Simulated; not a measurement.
# Dielectric response of LiCl (001) films

How well do thin rocksalt LiCl (001) films screen a perpendicular field?

Program: an electronic-structure code. Level of theory: plane-wave DFT, LDA, built-in PAW (set soft_1); PAW set soft_1. Results are calculated unless marked as measured.

### Step 1. Starting point

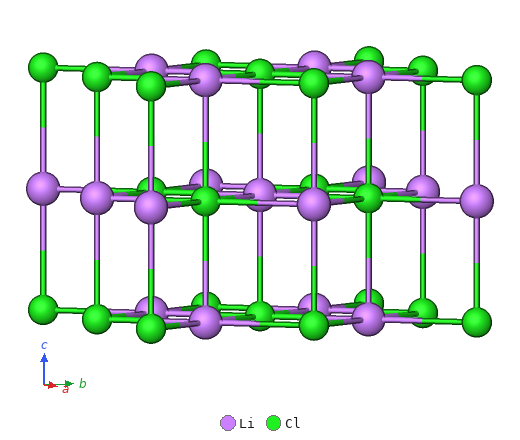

The cell as given, from the side, with the c axis up (lithium purple, chlorine green). 2×2×1 cells are drawn. Some periodic images of atoms are drawn too.

The cell holds 6 atoms: 3 Li and 3 Cl. Its edges and angles: a = 3.635 Å, b = 3.635 Å, c = 23.140 Å, α = 90.0°, β = 90.0°, γ = 90.0°. It derives from LiCl (rocksalt LiCl). Vacuum lies along c.

Structure file:

```cif
data_structure
_symmetry_space_group_name_H-M 'P 1'
_symmetry_Int_Tables_number 1
_cell_length_a 3.6345
_cell_length_b 3.6345
_cell_length_c 23.1400
_cell_angle_alpha 90.000
_cell_angle_beta 90.000
_cell_angle_gamma 90.000
_cell_volume 305.67
loop_
_atom_site_label
_atom_site_type_symbol
_atom_site_fract_x
_atom_site_fract_y
_atom_site_fract_z
_atom_site_occupancy
Li1 Li 0.50000 0.50000 0.38894 1
Cl2 Cl 0.00000 0.00000 0.38894 1
Li3 Li 0.00000 0.00000 0.50000 1
Cl4 Cl 0.50000 0.50000 0.50000 1
Li5 Li 0.50000 0.50000 0.61106 1
Cl6 Cl 0.00000 0.00000 0.61106 1
```

### Step 2. Relaxing the film, 6 atoms, units 3

The structure is relaxed first, because levels and dipoles at a surface follow the positions of the outer atoms.

File input.yaml:

```yaml
crystal:
  lattice:
    - [3.63452886, 0.0, 0.0]
    - [0.0, 3.63452886, 0.0]
    - [0.0, 0.0, 23.14]
  atoms:
    - { symbol: Li, position: [0.5, 0.5, 0.3889369058] }
    - { symbol: Cl, position: [0.0, 0.0, 0.3889369058] }
    - { symbol: Li, position: [0.0, 0.0, 0.5] }
    - { symbol: Cl, position: [0.5, 0.5, 0.5] }
    - { symbol: Li, position: [0.5, 0.5, 0.6110630942] }
    - { symbol: Cl, position: [0.0, 0.0, 0.6110630942] }
kpoints:
  mp_grid: { grid: [8, 8, 1] }
hamiltonian:
  xc: lda
  pseudopotentials: { kind: paw, paw: { folder: soft_1 }, xc_functional: pbe }
scf:
  occupations: { method: fixed }
  convergence: { dr2_threshold: 1.0e-09 }
efield:
  axis: 3
  dipole_correction: true
  ramp_position: 0.97
  ramp_width: 0.06
relax:
  f_tol: 0.003
  max_steps: 100
output:
  write_potential: true
  write_density: true
  volumetric_format: npy
```

On the command line:

```sh
dft run input.yaml --threads 4 --pin off --max-ram 8192MiB --backend cpu --events-out ev --progress --plain --runs-dir out
```

Numbers of over 12 decimals in the logs are rounded to 6 here.

What it wrote:

```text
Engine: dft, x86_64-unknown-linux-gnu
Pseudopotentials: kind: paw
Pseudopotential: Li, paw, valence charge 3, recommended cutoff 420 eV (normal), soft_1/Li.paw
Pseudopotential: Cl, paw, valence charge 7, recommended cutoff 420 eV (normal), soft_1/Cl.paw
Functional definition: SPW92
  exchange = slater_x
  correlation = pw_c
Crystal: 6 atoms, lattice volume = 305.675 Å³
Basis set: ecut = 420 eV, 5933 PW (Γ)
Bands: 21, of which v1, the nominal top of the filled ones, is band 15 counted from 1 (14 counted from 0)
Symmetry: 8 space group operations
k-points: 15 of 64
Non-local potential: Li, projectors of the file, l = 0: 3, l = 1: 2, l = 2: 1
Non-local potential: Cl, projectors of the file, l = 0: 2, l = 1: 2, l = 2: 1
PAW form: soft (Blöchl's): semilocal exchange-correlation on the pseudo side does not see the compensation charge
PAW frozen core: Cl, regenerated for the run's functional, and the local potential with it (the file was generated under x = pbe(κ = 0.804, μ = 0.219515), c = pbe(β = 0.066725))
PAW one-centre angular grid: Li, 110 points (default); XC on 64 Gauss nodes
PAW one-centre angular grid: Cl, 110 points (default); XC on 64 Gauss nodes
Initial density: superposition of atomic densities (neutral atoms: chi_scale 0, normalization atom)
Initial wavefunctions: pseudopotential atomic-orbital guess
Functional: x = slater, c = lda
SCF iter   1: F=—  HF=-3748.409781 eV  |F-HF|=—  |Δ(HF+E_count)|=         —  Δρ=1.37e-2  dr2=1.70e0  ethr=3.10e-3  p=0.000 e·Å  D=5.53e-14 V/Å  ΔV_dip=-0.00 eV  dr2_dipole=4.30e-10  V_vac-E_F(+/−)=10.13/10.13 eV  ⟨swp⟩=6.1  Hψ=1498  notcnv=0  defer=50
efield: sawtooth ramp at fractional position 0.9700 (set: `efield.ramp_position`, or a place that a band, a saddle search or an elastic batch's reference lends), width 0.0600; the density the first Hamiltonian is built on has a dipole p = 0.000 e·Å; the dipole correction subtracts the counter field D = 5.53e-14 V/Å, which shifts the + side's vacuum level by -0.00 eV against the − side's; the planar-averaged density in the ramp window peaks in size at 3.3e-7 e/Å³
preconditioner: auto → Resta (q_TF=auto, 1.853 Å⁻¹)  ε∞=1.7  [insulator: Δε(μ)=6.450 eV  Ē_g=12.728 eV  n_scr=32 (ndim 8)  ℏωp=10.4 eV  f_vac=0.577  ε∞_Penn≈1.7  vacuum switching on, ρ_ref=1.2e-2 e/Å³]
SCF iter   2: F=—  HF=-3747.823304 eV  |F-HF|=—  |Δ(HF+E_count)|=   5.86e-1  Δρ=5.17e-3  dr2=1.38e-1  ethr=3.10e-3  p=0.000 e·Å  D=9.16e-7 V/Å  ΔV_dip=-0.00 eV  dr2_dipole=4.75e-11  V_vac-E_F(+/−)=7.90/7.90 eV  ⟨swp⟩=3.3  Hψ=660  notcnv=0  defer=57
density mixer auto → msr1: gapped (density of states about μ 0.00 of a free-electron gas's, 32 screened modes)
SCF iter   3: F=—  HF=-3747.801677 eV  |F-HF|=—  |Δ(HF+E_count)|=   2.16e-2  Δρ=2.18e-3  dr2=1.99e-2  ethr=4.61e-4  p=-0.000 e·Å  D=-3.68e-7 V/Å  ΔV_dip=0.00 eV  dr2_dipole=8.19e-13  V_vac-E_F(+/−)=7.16/7.16 eV  ⟨swp⟩=3.3  Hψ=431  notcnv=0  defer=59
SCF iter   4: F=—  HF=-3747.803407 eV  |F-HF|=—  |Δ(HF+E_count)|=   1.73e-3  Δρ=2.74e-4  dr2=3.15e-4  ethr=6.62e-5  p=0.000 e·Å  D=8.31e-7 V/Å  ΔV_dip=-0.00 eV  dr2_dipole=2.62e-11  V_vac-E_F(+/−)=6.81/6.81 eV  ⟨swp⟩=3.5  Hψ=544  notcnv=0  defer=59
SCF iter   5: F=—  HF=-3747.803466 eV  |F-HF|=—  |Δ(HF+E_count)|=   5.85e-5  Δρ=9.41e-5  dr2=4.75e-5  ethr=1.05e-6  p=-0.000 e·Å  D=-1.67e-6 V/Å  ΔV_dip=0.00 eV  dr2_dipole=4.27e-11  V_vac-E_F(+/−)=6.77/6.77 eV  ⟨swp⟩=2.5  Hψ=544  notcnv=0  defer=60
SCF iter   6: F=—  HF=-3747.803461 eV  |F-HF|=—  |Δ(HF+E_count)|=   4.85e-6  Δρ=1.74e-5  dr2=8.44e-7  ethr=1.58e-7  p=0.000 e·Å  D=6.72e-7 V/Å  ΔV_dip=-0.00 eV  dr2_dipole=5.01e-12  V_vac-E_F(+/−)=6.77/6.77 eV  ⟨swp⟩=2.1  Hψ=447  notcnv=0  defer=59
SCF iter   7: F=—  HF=-3747.803342 eV  |F-HF|=—  |Δ(HF+E_count)|=   1.19e-4  Δρ=3.95e-6  dr2=5.84e-8  ethr=2.81e-9  p=-0.000 e·Å  D=-7.50e-7 V/Å  ΔV_dip=0.00 eV  dr2_dipole=5.59e-12  V_vac-E_F(+/−)=6.78/6.77 eV  ⟨swp⟩=2.0  Hψ=476  notcnv=0  defer=56
SCF iter   8: F=—  HF=-3747.803342 eV  |F-HF|=—  |Δ(HF+E_count)|=  9.91e-10  Δρ=9.69e-7  dr2=2.65e-9  ethr=1.95e-10  p=0.000 e·Å  D=1.28e-7 V/Å  ΔV_dip=-0.00 eV  dr2_dipole=2.21e-13  V_vac-E_F(+/−)=6.77/6.77 eV  ⟨swp⟩=2.0  Hψ=443  notcnv=0  defer=56
SCF iter   9: F=-3747.803342 eV  HF=-3747.803342 eV  |F-HF|=1.82e-12  |Δ(HF+E_count)|=   1.12e-9  Δρ=1.78e-7  dr2=9.66e-11  ethr=3.33e-12  p=-0.000 e·Å  D=-7.40e-8 V/Å  ΔV_dip=0.00 eV  dr2_dipole=4.96e-14  V_vac-E_F(+/−)=6.77/6.77 eV  ⟨swp⟩=8.5  Hψ=1753  notcnv=0
SCF 1 converged in 9 iterations: F = -3747.803342 eV  dr2 = 9.66e-11
  greatest PAW one-centre occupation: 1.000 electrons in one spin orbital (limit 2), on the Li atom at site 2 (counted from 0), in its partial waves of l = 0
relax step   1: F+E_penalty+E_count = -3747.80334196 eV  Δ(F+E_penalty+E_count) = +0.000e0 eV  max|allowed force component| = 3.759e-1 eV/Å  Δτ_max = 0.0000 Å  (9 SCF iters, accepted)
Initial density: handed on by an earlier stage of this run
Initial wavefunctions: those handed on with the density
iter 1 solved again at ethr=5.69e-5 eV; its pass at ethr=3.10e-3 eV (dr2=1.71e-2 eV) is discarded
SCF iter   1: F=—  HF=-3747.873384 eV  |F-HF|=—  |Δ(HF+E_count)|=         —  Δρ=1.97e-3  dr2=1.76e-2  ethr=5.69e-5  p=-0.000 e·Å  D=-7.40e-8 V/Å  ΔV_dip=0.00 eV  dr2_dipole=2.45e-13  V_vac-E_F(+/−)=6.85/6.85 eV  ⟨swp⟩=2.7  Hψ=1552  notcnv=0  defer=59
efield: sawtooth ramp at fractional position 0.9700 (set: `efield.ramp_position`, or a place that a band, a saddle search or an elastic batch's reference lends), width 0.0600; the density the first Hamiltonian is built on has a dipole p = -0.000 e·Å; the dipole correction subtracts the counter field D = -7.40e-8 V/Å, which shifts the + side's vacuum level by +0.00 eV against the − side's; the planar-averaged density in the ramp window peaks in size at 6.1e-7 e/Å³
preconditioner: auto → Resta (q_TF=auto, 1.853 Å⁻¹)  ε∞=1.8  [insulator: Δε(μ)=5.791 eV  Ē_g=11.982 eV  n_scr=32 (ndim 8)  ℏωp=10.4 eV  f_vac=0.631  ε∞_Penn≈1.8  vacuum switching on, ρ_ref=1.0e-2 e/Å³]
SCF iter   2: F=—  HF=-3747.877377 eV  |F-HF|=—  |Δ(HF+E_count)|=   3.99e-3  Δρ=1.03e-3  dr2=4.82e-3  ethr=5.69e-5  p=0.000 e·Å  D=8.29e-8 V/Å  ΔV_dip=-0.00 eV  dr2_dipole=5.06e-15  V_vac-E_F(+/−)=7.01/7.01 eV  ⟨swp⟩=3.3  Hψ=461  notcnv=0  defer=60  κ⁻¹=1.0e0(r=1)
density mixer auto → broyden: gapped, where msr1 would fit the directions that read negative (density of states about μ 0.00 of a free-electron gas's, 32 screened modes)
[...]
SCF iter   4: F=—  HF=-3747.891041 eV  |F-HF|=—  |Δ(HF+E_count)|=   1.89e-4  Δρ=8.76e-5  dr2=2.59e-5  ethr=1.37e-6  p=0.000 e·Å  D=5.28e-9 V/Å  ΔV_dip=-0.00 eV  dr2_dipole=3.53e-15  V_vac-E_F(+/−)=7.08/7.08 eV  ⟨swp⟩=3.3  Hψ=526  notcnv=0  defer=60  κ⁻¹=9.2e-4(r=3)
SCF iter   5: F=—  HF=-3747.891044 eV  |F-HF|=—  |Δ(HF+E_count)|=   3.45e-6  Δρ=3.55e-5  dr2=3.12e-6  ethr=8.65e-8  p=-0.000 e·Å  D=-7.86e-9 V/Å  ΔV_dip=0.00 eV  dr2_dipole=8.55e-16  V_vac-E_F(+/−)=7.08/7.08 eV  ⟨swp⟩=2.1  Hψ=438  notcnv=0  defer=60  κ⁻¹=5.3e-5(r=4)
SCF iter   6: F=—  HF=-3747.890923 eV  |F-HF|=—  |Δ(HF+E_count)|=   1.21e-4  Δρ=7.01e-6  dr2=2.40e-7  ethr=1.04e-8  p=0.000 e·Å  D=9.11e-9 V/Å  ΔV_dip=-0.00 eV  dr2_dipole=1.00e-14  V_vac-E_F(+/−)=7.08/7.08 eV  ⟨swp⟩=2.3  Hψ=474  notcnv=0  defer=56  κ⁻¹=1.8e-6(r=5)
SCF iter   7: F=—  HF=-3747.890923 eV  |F-HF|=—  |Δ(HF+E_count)|=   2.82e-8  Δρ=2.17e-6  dr2=9.72e-9  ethr=7.99e-10  p=-0.000 e·Å  D=-2.98e-8 V/Å  ΔV_dip=0.00 eV  dr2_dipole=2.21e-15  V_vac-E_F(+/−)=7.08/7.08 eV  ⟨swp⟩=2.2  Hψ=445  notcnv=0  defer=56  κ⁻¹=1.7e-7(r=6)
SCF iter   8: F=-3747.890923 eV  HF=-3747.890923 eV  |F-HF|=4.55e-11  |Δ(HF+E_count)|=   1.40e-8  Δρ=3.85e-7  dr2=4.64e-10  ethr=3.33e-12  p=-0.000 e·Å  D=-9.67e-9 V/Å  ΔV_dip=0.00 eV  dr2_dipole=2.59e-15  V_vac-E_F(+/−)=7.08/7.08 eV  ⟨swp⟩=9.1  Hψ=1862  notcnv=0
SCF 3 converged in 8 iterations: F = -3747.890923 eV  dr2 = 4.64e-10
relax step   3: F+E_penalty+E_count = -3747.89092321 eV  Δ(F+E_penalty+E_count) = -9.272e-3 eV  max|allowed force component| = 8.888e-2 eV/Å  Δτ_max = 0.1181 Å  (8 SCF iters, accepted)
[...]
relax step   4: F+E_penalty+E_count = -3747.89496416 eV  Δ(F+E_penalty+E_count) = -4.041e-3 eV  max|allowed force component| = 2.875e-3 eV/Å  Δτ_max = 0.0384 Å  (8 SCF iters, accepted)
SCF iter   1: F=—  HF=-3747.895099 eV  |F-HF|=—  |Δ(HF+E_count)|=         —  Δρ=3.76e-5  dr2=1.24e-5  ethr=6.53e-7  p=0.000 e·Å  D=3.42e-8 V/Å  ΔV_dip=-0.00 eV  dr2_dipole=5.47e-14  V_vac-E_F(+/−)=7.14/7.14 eV  ⟨swp⟩=2.4  Hψ=724  notcnv=0  defer=60
efield: sawtooth ramp at fractional position 0.9700 (set: `efield.ramp_position`, or a place that a band, a saddle search or an elastic batch's reference lends), width 0.0600; the density the first Hamiltonian is built on has a dipole p = 0.000 e·Å; the dipole correction subtracts the counter field D = 3.42e-8 V/Å, which shifts the + side's vacuum level by -0.00 eV against the − side's; the planar-averaged density in the ramp window peaks in size at 9.0e-7 e/Å³
preconditioner: auto → Resta (q_TF=auto, 1.853 Å⁻¹)  ε∞=1.8  [insulator: Δε(μ)=5.666 eV  Ē_g=12.003 eV  n_scr=32 (ndim 8)  ℏωp=10.4 eV  f_vac=0.631  ε∞_Penn≈1.8  vacuum switching on, ρ_ref=1.0e-2 e/Å³]
SCF iter   2: F=—  HF=-3747.895096 eV  |F-HF|=—  |Δ(HF+E_count)|=   2.97e-6  Δρ=1.57e-5  dr2=5.53e-7  ethr=4.14e-8  p=-0.000 e·Å  D=-3.92e-8 V/Å  ΔV_dip=0.00 eV  dr2_dipole=8.01e-15  V_vac-E_F(+/−)=7.14/7.14 eV  ⟨swp⟩=2.1  Hψ=533  notcnv=0  defer=47  κ⁻¹=1.0e0(r=1)
density mixer auto → broyden: gapped, where msr1 would fit the directions that read negative (density of states about μ 0.00 of a free-electron gas's, 32 screened modes)
SCF iter   3: F=—  HF=-3747.894973 eV  |F-HF|=—  |Δ(HF+E_count)|=   1.23e-4  Δρ=7.72e-6  dr2=1.47e-7  ethr=1.84e-9  p=-0.000 e·Å  D=-6.80e-8 V/Å  ΔV_dip=0.00 eV  dr2_dipole=5.88e-15  V_vac-E_F(+/−)=7.14/7.14 eV  ⟨swp⟩=2.0  Hψ=434  notcnv=0  defer=24  κ⁻¹=1.3e-2(r=2)
SCF iter   4: F=—  HF=-3747.894973 eV  |F-HF|=—  |Δ(HF+E_count)|=   7.32e-8  Δρ=1.27e-6  dr2=4.65e-9  ethr=4.91e-10  p=-0.000 e·Å  D=-2.49e-8 V/Å  ΔV_dip=0.00 eV  dr2_dipole=2.29e-14  V_vac-E_F(+/−)=7.14/7.14 eV  ⟨swp⟩=2.5  Hψ=461  notcnv=0  defer=25  κ⁻¹=8.1e-4(r=3)
SCF iter   5: F=-3747.894973 eV  HF=-3747.894973 eV  |F-HF|=5.98e-10  |Δ(HF+E_count)|=   1.50e-9  Δρ=5.17e-7  dr2=8.99e-10  ethr=3.33e-12  p=-0.000 e·Å  D=-7.79e-8 V/Å  ΔV_dip=0.00 eV  dr2_dipole=3.06e-14  V_vac-E_F(+/−)=7.14/7.14 eV  ⟨swp⟩=8.6  Hψ=1785  notcnv=0
SCF 5 converged in 5 iterations: F = -3747.894973 eV  dr2 = 8.99e-10
relax step   5: F+E_penalty+E_count = -3747.89497320 eV  Δ(F+E_penalty+E_count) = -9.035e-6 eV  max|allowed force component| = 5.573e-5 eV/Å  Δτ_max = 0.0017 Å  (5 SCF iters, accepted)
NSCF: frozen V_eff on 15 k-points
the band table was solved once a step of the walk had ended and its energy, with any forces and stress, was formed, with the checks that follow a solve (2794 applications of the Hamiltonian). They found nothing against the state; the energy, forces and stress were not computed again (output.eigenvalues in the input reference)
WARN: The output density's exchange-correlation potential varies sharply where the density is thin. Do not read a vacuum level from v_tot or v_xc, or from such a field of the output density. On a cell that repeats whose density bears no net charge and no dipole along the vacuum's axis use v_es (v_loc + v_h of the components); under efield.dipole_correction with no amplitude use v_es + v_field, which holds any externa [...]
SCF converged after 5 iterations
Stability not checked: this state was not tested for a lower state beside it, because the mixer in use, unlike msr1, does not test its closes by its own steps (another_mixer; see scf.mixing.algorithm and scf.lower_state_search)
Free energy (F): -3747.894973 eV
Harris-Foulkes:  -3747.894973 eV  (|F-HF|=5.98e-10)
Internal energy: -3747.894973 eV  (E = F + TS)
E sigma→0 (E₀):  -3747.894973 eV
Fermi energy:    -4.289207 eV
Dipole field:    D = 0.000000 V/Å  (p = 0.000000 e·Å, saw-weighted, corrected)
Work function:   Φ+ = 7.1381 eV   Φ− = 7.1381 eV
Levels:          The Fermi level and band energies are counted from a zero that moves with the ramp; work functions are not
--- Per-component energies (eV) ---
  E_band       = -480.879719
  E_kinetic    = 507.693633
  E_local      = -12485.770657  (includes V_loc(G=0)·N_el)
  E_nonlocal   = 40.253476
  E_hartree    = 5951.377285
  E_xc         = -346.610264
  E_vxc        = -384.374813  (∫ρ·V_xc dr)
  E_paw        = -1940.058380  (= ΣΔE_a)
  E_vpaw       = -61.434875  (= ΣTr[D̂ρ^β])
  E_aug_tail   = 0.001109  (compensation charges beyond the density's cutoff)
  E_efield     = 0.000000  (sawtooth field / dipole correction)
  E_vefield    = 0.000000  (∫n·V_field dr)
  E_ewald      = 4524.647348
  E_core_change = 0.571476  (= ΣΔE_core)
  E_smearing   = -0.000000  (= −TS)
  E_closure    = -0.000000  (closes the sum)
  Σ components = -3747.894973   (vs F -3747.894973, Δ=0.00e0)
--- Forces (eV/Å), atoms counted from 1 ---
  atom   1  Li    -0.00000000     0.00000000     0.00002769
  atom   2  Cl     0.00000000     0.00000000    -0.00005574
  atom   3  Li     0.00000000     0.00000000     0.00000032
  atom   4  Cl    -0.00000000     0.00000000    -0.00000069
  atom   5  Li    -0.00000000     0.00000000    -0.00002699
  atom   6  Cl    -0.00000000     0.00000000     0.00005534
  max |Σ_I F_I| component: 7.87e-8 eV/Å
--- Band table (eV; the first three rows and the last of 15) ---
  k-point 0: bands = [... 11 lower, -4.6827, -4.6328, -4.3199, -4.3199, 1.3798, 1.6795, 2.8680, 3.3585, ... 2 higher]
  k-point 1: bands = [... 11 lower, -4.6353, -4.5852, -4.4810, -4.3067, 1.6506, 1.8003, 3.0508, 3.5032, ... 2 higher]
  k-point 2: bands = [... 11 lower, -4.7455, -4.5523, -4.5162, -4.2892, 2.0635, 2.2449, 3.1681, 3.5998, ... 2 higher]
  k-point 14: bands = [... 11 lower, -5.5524, -5.5524, -4.9173, -4.8845, 3.3323, 3.5994, 4.2132, 4.2307, ... 2 higher]
--- Relaxed structure (5 steps of the walk, 5 accepted, 0 SCFs on fresh bases) ---
  F+E_penalty+E_count = -3747.89497320 eV   max|allowed force component| = 5.573e-5 eV/Å
  atoms:
    - { symbol: Li, position: [0.5, 0.5, 0.398740] }
    - { symbol: Cl, position: [0, 0.0, 0.393208] }
    - { symbol: Li, position: [0, 0.0, 0.500000] }
    - { symbol: Cl, position: [0.5, 0.5, 0.500000] }
    - { symbol: Li, position: [0.5, 0.5, 0.601260] }
    - { symbol: Cl, position: [0, 0.0, 0.606792] }
```

It took 7 s on 4 threads of AMD EPYC 7R13 (Zen 3), shared host; peak memory 0.57 GiB.

Relaxation path:

| step | energy less that of the first step (eV) | largest force component (eV/Å) |
| --- | --- | --- |
| 1 | 0.0000 | 0.3759 |
| 2 | -0.0783 | 0.1453 |
| 3 | -0.0876 | 0.0889 |
| 4 | -0.0916 | 0.0029 |
| 5 | -0.0916 | 0.0001 |

The run keeps the 8 symmetry operations that it works with, so distortions that break them were not tested.

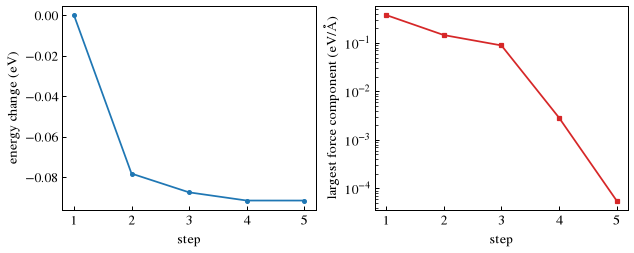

Energy and largest force along the relaxation.

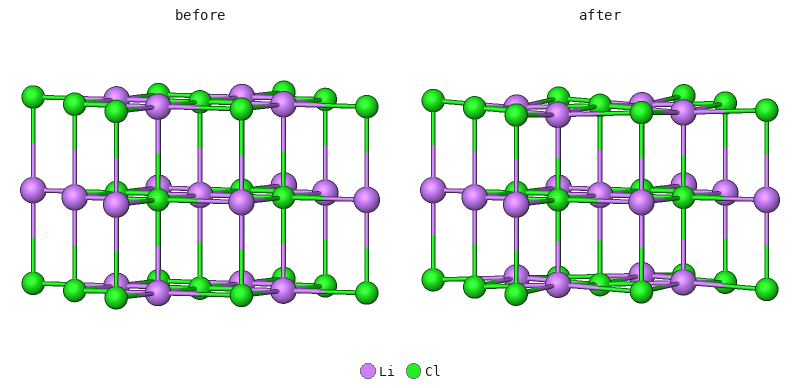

Before and after, at one scale.

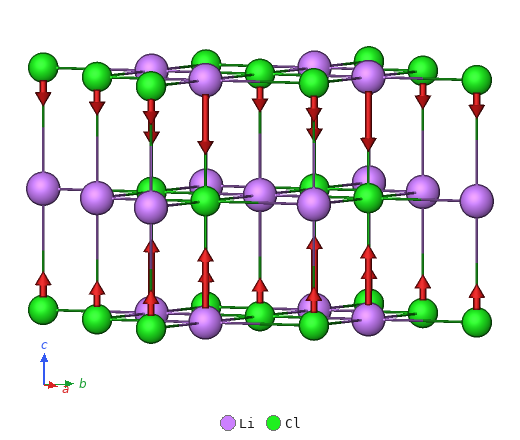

Displacements in the relaxation, exaggerated; the longest in the cell stands for 0.23 Å. 2×2×1 cells are drawn. Some periodic images of atoms are drawn too.

The atoms that moved most (Å):

| atom | dx | dy | dz | length |
| --- | --- | --- | --- | --- |
| Li5 | 0.000 | 0.000 | -0.227 | 0.227 |
| Li1 | 0.000 | 0.000 | 0.227 | 0.227 |
| Cl2 | 0.000 | 0.000 | 0.099 | 0.099 |
| Cl6 | 0.000 | 0.000 | -0.099 | 0.099 |

Final coordinates:

```xyz
6
Lattice="3.6345 0.0000 0.0000 0.0000 3.6345 0.0000 0.0000 0.0000 23.1400" Properties=species:S:1:pos:R:3
Li    1.8173    1.8173    9.2269
Cl    0.0000    0.0000    9.0988
Li    0.0000    0.0000   11.5700
Cl    1.8173    1.8173   11.5700
Li    1.8173    1.8173   13.9131
Cl    0.0000    0.0000   14.0412
```

Numbers from this step:

```yaml
gap_on_the_k_mesh: 5.669 eV
dipole_along_the_normal: 1.90e-7 e·Å
ionisation_energy_upper_face: 7.138 eV
electron_affinity_upper_face: 1.469 eV
```

Running mean over 2.57 Å of the planar mean; the ramp of the sawtooth is left out. Table of electron's electrostatic potential energy less the highest filled level by z:

| z (Å) | electron's electrostatic potential energy less the highest filled level (eV) |
| --- | --- |
| 4 | 7.14 |
| 6 | 7.12 |
| 8 | 3.15 |
| 10 | 0.140 |
| 12 | 0.429 |
| 14 | 0.693 |
| 16 | 6.56 |
| 18 | 7.14 |
| 20 | 7.14 |

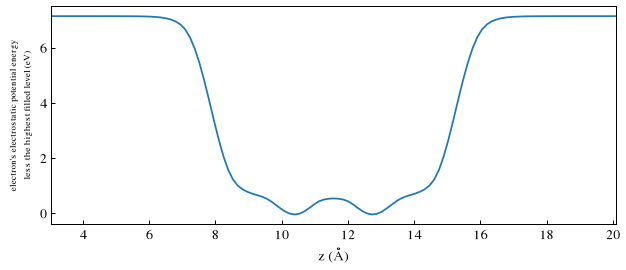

Electron's electrostatic potential energy less the highest filled level, plotted against z.

The relaxation took 5 steps and lowered the energy by 0.092 eV; the largest force on the free atoms ends at 5.6e-5 eV/Å.

The gap is 5.67 eV, with the valence edge 7.14 eV and the conduction edge 1.47 eV under the upper vacuum level.

(Part 1 of 4 ends here.)

[Logs are printed without paths, hosts, clocks, repeated set-up lines and the standing remarks that a program may print on its own settings, such as how far it seeks lower states.]

[Hosts, paths, dates, database ids (printed as entryN), source tags and the programs' standing remarks are cut or masked in the printed files.]

[Maps of the electrostatic potential energy from the program leave out the sawtooth potential of an applied field or a dipole correction, so their vacuum need not be flat; planar profiles and work functions include it.]
